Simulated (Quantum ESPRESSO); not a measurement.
# MgS, zinc blende or diamond type, strained in the (001) plane, stepped through biaxial strain in the plane, part 4 of 6

Wanted: a table for MgS, zinc blende or diamond type, strained in the (001) plane against biaxial strain in the plane, and what can be fitted to it.

Quantum ESPRESSO 7.5; plane-wave DFT, PBE, GBRV ultrasoft pseudopotentials.

So far. Step 2 (Variable-cell relaxation of the reference):  The last row is no step: it is a fresh SCF in the final cell with a new plane-wave basis, +0 meV from the row before. Step 3 (Variable-cell relaxation, -4 %):  The last row is no step: it is a fresh SCF in the final cell with a new plane-wave basis, -1 meV from the row before.

The structure was built from a prototype and need not be the compound's stable phase.

## 6. Variable-cell relaxation, -3 %

File m1.relax.in:

```
&control
  prefix = 'm1.relax'
  outdir = './out'
  pseudo_dir = './pseudo'
  nstep = 40
  forc_conv_thr = 0.001
  calculation = 'vc-relax'
/
&system
  ibrav = 0
  nat = 4
  ntyp = 2
  ecutwfc = 50
  ecutrho = 250
  occupations = 'fixed'
/
&electrons
  conv_thr = 1e-10
  mixing_beta = 0.6
  electron_maxstep = 120
/
&ions
/
&cell
  cell_dofree = 'z'
  press_conv_thr = 0.3
/
ATOMIC_SPECIES
  Mg  24.3050  mg_pbe_v1.4.uspp.F.UPF
  S   32.0600  s_pbe_v1.4.uspp.F.UPF
CELL_PARAMETERS angstrom
  3.90653925335000 0.00000000000000 0.00000000000000
  0.00000000000000 3.90653925335000 0.00000000000000
  0.00000000000000 0.00000000000000 5.69506109300000
ATOMIC_POSITIONS crystal
  Mg  0.000000000000 0.000000000000 0.000000000000
  S   0.500000000000 0.000000000000 0.250000011500
  Mg  0.500000000000 0.500000000000 0.500000000000
  S   0.000000000000 0.500000000000 0.749999988500
K_POINTS automatic
  6 6 6 0 0 0
```

On the command line:

```bash
$ OMP_NUM_THREADS=1 mpirun -n 4 pw.x -nk 4 -in m1.relax.in > m1.relax.out
```

Log:

```text
[banner, memory and clock lines left out]
Program PWSCF v.7.5 starts
[...]
Message from routine setup:
[...]
number of electrons       =        32.00
     number of Kohn-Sham states=           16
     kinetic-energy cutoff     =      50.0000  Ry
     charge density cutoff     =     250.0000  Ry
[...]
number of k points=    40
[...]
Dense  grid:    39227 G-vectors     FFT dimensions: (  40,  40,  60)
[...]
Starting wfcs are   18 randomized atomic wfcs
[...]
estimated scf accuracy    <       0.39901625 Ry
[...]
estimated scf accuracy    <       0.03763908 Ry
[...]
estimated scf accuracy    <       0.00323952 Ry
[...]
estimated scf accuracy    <       0.00059201 Ry
[...]
estimated scf accuracy    <       0.00009203 Ry
[...]
estimated scf accuracy    <       0.00000652 Ry
[...]
estimated scf accuracy    <       0.00000142 Ry
[...]
estimated scf accuracy    <       0.00000078 Ry
[...]
estimated scf accuracy    <       0.00000002 Ry
[...]
estimated scf accuracy    <          3.0E-09 Ry
[...]
estimated scf accuracy    <          4.1E-09 Ry
[...]
estimated scf accuracy    <          2.4E-09 Ry
[...]
estimated scf accuracy    <          2.3E-10 Ry
[...]
highest occupied level (ev):     3.4015
!    total energy              =    -299.25845001 Ry
     estimated scf accuracy    <          7.2E-12 Ry
[...]
one-electron contribution =    -226.38201024 Ry
     hartree contribution      =     114.60881041 Ry
     xc contribution           =     -50.97132944 Ry
     ewald contribution        =    -136.51392073 Ry
     convergence has been achieved in  14 iterations
[...]
Total force =     0.000000     Total SCF correction =     0.000001
[...]
estimated scf accuracy    <       0.00000583 Ry
[...]
estimated scf accuracy    <       0.00000072 Ry
[...]
estimated scf accuracy    <       0.00000003 Ry
[...]
estimated scf accuracy    <          4.7E-09 Ry
[...]
estimated scf accuracy    <          4.3E-10 Ry
[...]
highest occupied level (ev):     3.3596
!    total energy              =    -299.25916106 Ry
     estimated scf accuracy    <          5.2E-12 Ry
[...]
one-electron contribution =    -226.77200390 Ry
     hartree contribution      =     114.73573134 Ry
     xc contribution           =     -50.96154184 Ry
     ewald contribution        =    -136.26134667 Ry
     convergence has been achieved in   6 iterations
[...]
Total force =     0.000000     Total SCF correction =     0.000000
[...]
WARNING: bfgs curvature condition failed, Theta= 0.942
[...]
estimated scf accuracy    <       0.00001325 Ry
[...]
estimated scf accuracy    <       0.00000162 Ry
[...]
estimated scf accuracy    <       0.00000006 Ry
[...]
estimated scf accuracy    <       0.00000001 Ry
[...]
estimated scf accuracy    <          1.1E-09 Ry
[...]
estimated scf accuracy    <          1.0E-11 Ry
[...]
estimated scf accuracy    <          2.4E-12 Ry
[...]
highest occupied level (ev):     3.2981
!    total energy              =    -299.26001109 Ry
     estimated scf accuracy    <          3.9E-14 Ry
[...]
one-electron contribution =    -227.34717518 Ry
     hartree contribution      =     114.92235058 Ry
     xc contribution           =     -50.94696260 Ry
     ewald contribution        =    -135.88822389 Ry
     convergence has been achieved in   8 iterations
[...]
Total force =     0.000000     Total SCF correction =     0.000000
[...]
estimated scf accuracy    <       0.00003013 Ry
[...]
estimated scf accuracy    <       0.00000362 Ry
[...]
estimated scf accuracy    <       0.00000015 Ry
[...]
estimated scf accuracy    <       0.00000002 Ry
[...]
estimated scf accuracy    <          1.5E-09 Ry
[...]
estimated scf accuracy    <          2.5E-11 Ry
[...]
estimated scf accuracy    <          1.9E-12 Ry
[...]
highest occupied level (ev):     3.2093
!    total energy              =    -299.26080429 Ry
     estimated scf accuracy    <          1.6E-13 Ry
[...]
one-electron contribution =    -228.18846232 Ry
     hartree contribution      =     115.19404835 Ry
     xc contribution           =     -50.92530892 Ry
     ewald contribution        =    -135.34108139 Ry
     convergence has been achieved in   8 iterations
[...]
Total force =     0.000000     Total SCF correction =     0.000000
[...]
estimated scf accuracy    <       0.00002369 Ry
[...]
estimated scf accuracy    <       0.00000281 Ry
[...]
estimated scf accuracy    <       0.00000012 Ry
[...]
estimated scf accuracy    <       0.00000002 Ry
[...]
estimated scf accuracy    <          1.2E-09 Ry
[...]
estimated scf accuracy    <          2.1E-11 Ry
[...]
estimated scf accuracy    <          1.6E-12 Ry
[...]
highest occupied level (ev):     3.1350
!    total energy              =    -299.26103077 Ry
     estimated scf accuracy    <          1.9E-13 Ry
[...]
one-electron contribution =    -228.90991397 Ry
     hartree contribution      =     115.42581757 Ry
     xc contribution           =     -50.90642143 Ry
     ewald contribution        =    -134.87051295 Ry
     convergence has been achieved in   8 iterations
[...]
Total force =     0.000000     Total SCF correction =     0.000000
[...]
estimated scf accuracy    <          6.4E-09 Ry
[...]
estimated scf accuracy    <          7.8E-10 Ry
[...]
estimated scf accuracy    <          3.2E-11 Ry
[...]
estimated scf accuracy    <          7.2E-12 Ry
[...]
highest occupied level (ev):     3.1339
!    total energy              =    -299.26103083 Ry
     estimated scf accuracy    <          5.6E-13 Ry
[...]
one-electron contribution =    -228.92160857 Ry
     hartree contribution      =     115.42956195 Ry
     xc contribution           =     -50.90611212 Ry
     ewald contribution        =    -134.86287209 Ry
     convergence has been achieved in   5 iterations
[...]
Total force =     0.000000     Total SCF correction =     0.000000
[...]
number of electrons       =        32.00
     number of Kohn-Sham states=           16
     kinetic-energy cutoff     =      50.0000  Ry
     charge density cutoff     =     250.0000  Ry
[...]
number of k points=    40
[...]
Dense  grid:    40725 G-vectors     FFT dimensions: (  40,  40,  60)
[...]
Starting wfcs are   18 randomized atomic wfcs
[...]
estimated scf accuracy    <       0.36873578 Ry
[...]
estimated scf accuracy    <       0.02875863 Ry
[...]
estimated scf accuracy    <       0.00224424 Ry
[...]
estimated scf accuracy    <       0.00014422 Ry
[...]
estimated scf accuracy    <       0.00000181 Ry
[...]
estimated scf accuracy    <       0.00000258 Ry
[...]
estimated scf accuracy    <       0.00000048 Ry
[...]
estimated scf accuracy    <       0.00000002 Ry
[...]
estimated scf accuracy    <          5.9E-10 Ry
[...]
estimated scf accuracy    <          1.7E-10 Ry
[...]
highest occupied level (ev):     3.1339
!    total energy              =    -299.26109704 Ry
     estimated scf accuracy    <          1.9E-13 Ry
[...]
one-electron contribution =    -228.92135189 Ry
     hartree contribution      =     115.42917798 Ry
     xc contribution           =     -50.90605105 Ry
     ewald contribution        =    -134.86287208 Ry
     convergence has been achieved in  11 iterations
[...]
Total force =     0.000000     Total SCF correction =     0.000001
[...]
```

It took 85 s on 4 MPI ranks of Arm Neoverse V1, shared host; peak memory 0.44 GiB.

The steps of the relaxation:

```tsv
step	energy less that of the first step (eV)	largest force (eV/Å)	volume (Å³)
1	0.0000	0.0000	86.91
2	-0.0097	0.0000	87.41
3	-0.0212	0.0000	88.16
4	-0.0320	0.0000	89.28
5	-0.0351	0.0000	90.26
6	-0.0351	0.0000	90.28
7	-0.0360	0.0000	90.28
```

```tsv
conventional cell, symmetrised	before	after	change
a (Å)	3.907	3.907	-0.0 %
b (Å)	3.907	3.907	-0.0 %
c (Å)	5.695	5.916	+3.9 %
volume (Å³/atom)	21.73	22.57	+3.9 %
```

Final coordinates:

```cif
data_structure
_symmetry_space_group_name_H-M 'P 1'
_symmetry_Int_Tables_number 1
_cell_length_a 3.9065
_cell_length_b 3.9065
_cell_length_c 5.9157
_cell_angle_alpha 90.000
_cell_angle_beta 90.000
_cell_angle_gamma 90.000
_cell_volume 90.28
loop_
_atom_site_label
_atom_site_type_symbol
_atom_site_fract_x
_atom_site_fract_y
_atom_site_fract_z
_atom_site_occupancy
Mg1 Mg 0.00000 0.00000 0.00000 1
S2 S 0.50000 0.00000 0.25000 1
Mg3 Mg 0.50000 0.50000 0.50000 1
S4 S 0.00000 0.50000 0.75000 1
```

 The last row is no step: it is a fresh SCF in the final cell with a new plane-wave basis, -1 meV from the row before.

Read from the output:

| Property | Result |
| --- | --- |
| free energy | -4071.6546 eV |
| valence top, on the run's zero | 3.134 eV |

## 7. Self-consistent run, -3 %

File m1.scf.in:

```
&control
  prefix = 'm1.scf'
  outdir = './out'
  pseudo_dir = './pseudo'
  calculation = 'scf'
  tprnfor = .true.
/
&system
  ibrav = 0
  nat = 4
  ntyp = 2
  ecutwfc = 40
  ecutrho = 200
  occupations = 'fixed'
  nbnd = 20
/
&electrons
  conv_thr = 1e-09
  mixing_beta = 0.6
  electron_maxstep = 120
/
ATOMIC_SPECIES
  Mg  24.3050  mg_pbe_v1.4.uspp.F.UPF
  S   32.0600  s_pbe_v1.4.uspp.F.UPF
CELL_PARAMETERS angstrom
  3.90653925300000 0.00000000000000 0.00000000000000
  0.00000000000000 3.90653925300000 0.00000000000000
  0.00000000000000 0.00000000000000 5.91572100000000
ATOMIC_POSITIONS crystal
  Mg  0.000000000000 0.000000000000 0.000000000000
  S   0.500000000000 0.000000000000 0.249999999500
  Mg  0.500000000000 0.500000000000 0.500000000000
  S   0.000000000000 0.500000000000 0.750000000500
K_POINTS automatic
  6 6 6 0 0 0
```

On the command line:

```bash
$ OMP_NUM_THREADS=1 mpirun -n 4 pw.x -nk 4 -in m1.scf.in > m1.scf.out
```

Log:

```text
[banner, memory and clock lines left out]
Program PWSCF v.7.5 starts
[...]
Message from routine setup:
[...]
number of electrons       =        32.00
     number of Kohn-Sham states=           20
     kinetic-energy cutoff     =      40.0000  Ry
     charge density cutoff     =     200.0000  Ry
[...]
number of k points=    40
[...]
Dense  grid:    29151 G-vectors     FFT dimensions: (  36,  36,  54)
[...]
Starting wfcs are   18 randomized atomic wfcs +    2 random wfcs
[...]
estimated scf accuracy    <       0.37480769 Ry
[...]
estimated scf accuracy    <       0.03440521 Ry
[...]
estimated scf accuracy    <       0.00253951 Ry
[...]
estimated scf accuracy    <       0.00013378 Ry
[...]
estimated scf accuracy    <       0.00000193 Ry
[...]
estimated scf accuracy    <       0.00000022 Ry
[...]
estimated scf accuracy    <       0.00000005 Ry
[...]
estimated scf accuracy    <          3.8E-09 Ry
[...]
highest occupied, lowest unoccupied level (ev):     3.1341    6.5226
!    total energy              =    -299.26062907 Ry
     estimated scf accuracy    <          6.5E-10 Ry
[...]
one-electron contribution =    -228.92491589 Ry
     hartree contribution      =     115.43408209 Ry
     xc contribution           =     -50.90692317 Ry
     ewald contribution        =    -134.86287210 Ry
     convergence has been achieved in   9 iterations
[...]
Total force =     0.000004     Total SCF correction =     0.000034
[...]
```

Wall time 9.8 s (4 MPI ranks); peak memory 0.35 GiB; 39 s of CPU time.

Numbers from this step:

```
free energy                          : -4071.6483 eV
conduction bottom, on the run's zero : 6.523 eV
gap by band count                    : 3.389 eV
```

## 8. Complex band structure, -3 %

File m1.cbs.in:

```
&inputcond
  outdir = './out'
  prefixl = 'm1.scf'
  band_file = 'm1.cbs'
  ikind = 0
  ewind = 4.0
  epsproj = 1e-05
  nz1 = 7
  energy0 = 5.55
  denergy = -0.15
/
3
  0.00000000 0.00000000 1.00000000
  0.50000000 0.00000000 1.00000000
  0.50000000 0.50000000 1.00000000
45
```

On the command line:

```bash
$ OMP_NUM_THREADS=1 mpirun -n 4 pwcond.x -in m1.cbs.in > m1.cbs.out
```

Log:

```text
[banner, memory and clock lines left out]
Program PWCOND v.7.5 starts
[citation notice left out]

[...]
./out/m1.scf.save/

     IMPORTANT: XC functional enforced from input :
     Exchange-correlation= PBE
                           (   1   4   3   4   0   0   0)
     Any further DFT definition will be discarded
     Please, verify this is what you really want

     Reading collected, re-writing distributed wavefunctions

===== INPUT FILE containing the left lead =====

     GEOMETRY:

     lattice parameter (alat)  =       7.3823  a.u.
[...]
Right moving states:
   k1(2pi/a)   k2(2pi/a)   E-Ef (eV)
 Left moving states:
   k1(2pi/a)   k2(2pi/a)   E-Ef (eV)
[... further energies and points left out ...]
---  E-Ef =   -0.9000000  k =    0.5000000   0.5000000
---  ie =         44  ik =          3
 Nchannels of the left tip =            0
 Right moving states:
   k1(2pi/a)   k2(2pi/a)   E-Ef (eV)
 Left moving states:
   k1(2pi/a)   k2(2pi/a)   E-Ef (eV)

---  E-Ef =   -1.0500000  k =    0.5000000   0.5000000
---  ie =         45  ik =          3
 Nchannels of the left tip =            0
 Right moving states:
   k1(2pi/a)   k2(2pi/a)   E-Ef (eV)
 Left moving states:
   k1(2pi/a)   k2(2pi/a)   E-Ef (eV)

[...]
```

Elapsed: 2.8 min, on 4 MPI ranks; peak memory 0.3 GiB; 11 min of CPU time.

K across = (0, 0) in the cell's reciprocal vectors; values within 0.0025 1/Å of each other count once, columns are sorted by size at each energy, a dash where no further value was kept. The Im kz of the slowest decaying states by energy, zero at the highest filled level of the SCF mesh:

```tsv
energy (eV)	decay 1 (Å⁻¹)	decay 2 (Å⁻¹)	decay 3 (Å⁻¹)
-1.05	0.316	0.862	1.36
-0.60	0.824	1.32	1.82
-0.30	0.797	1.29	1.80
0.00	0.03	0.127	0.77
0.15	0.162	0.244	0.756
0.45	0.205	0.392	0.727
0.90	0.24	0.506	0.682
1.35	0.254	0.57	0.633
1.65	0.253	0.598	1.09
2.10	0.24	0.54	0.626
2.40	0.222	0.497	0.638
2.85	0.176	0.422	0.647
3.15	0.122	0.362	0.648
3.60	0.24	0.643	0.818
4.05	0.632	0.739	1.43
4.35	0.621	0.68	1.40
4.80	0.578	0.598	1.35
5.10	0.057	0.497	0.58
5.55	0.141	0.334	0.546
```

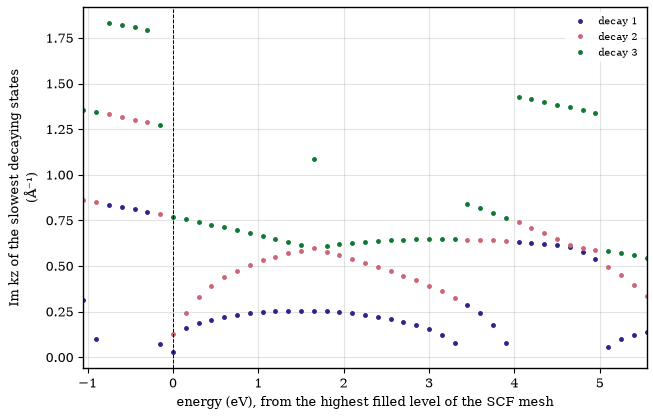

Im kz of the slowest decaying states, plotted against energy.

(Part 4 of 6 ends here.)

[Logs are printed without paths, hosts, clocks, repeated set-up lines and the standing remarks that a program may print on its own settings, such as how far it seeks lower states.]

[Hosts, paths, dates, database ids (printed as entryN), source tags and the programs' standing remarks are cut or masked in the printed files.]

[Maps of the electrostatic potential energy from the unnamed code leave out the sawtooth potential of an applied field or a dipole correction, so their vacuum need not be flat; planar profiles and work functions include it.]
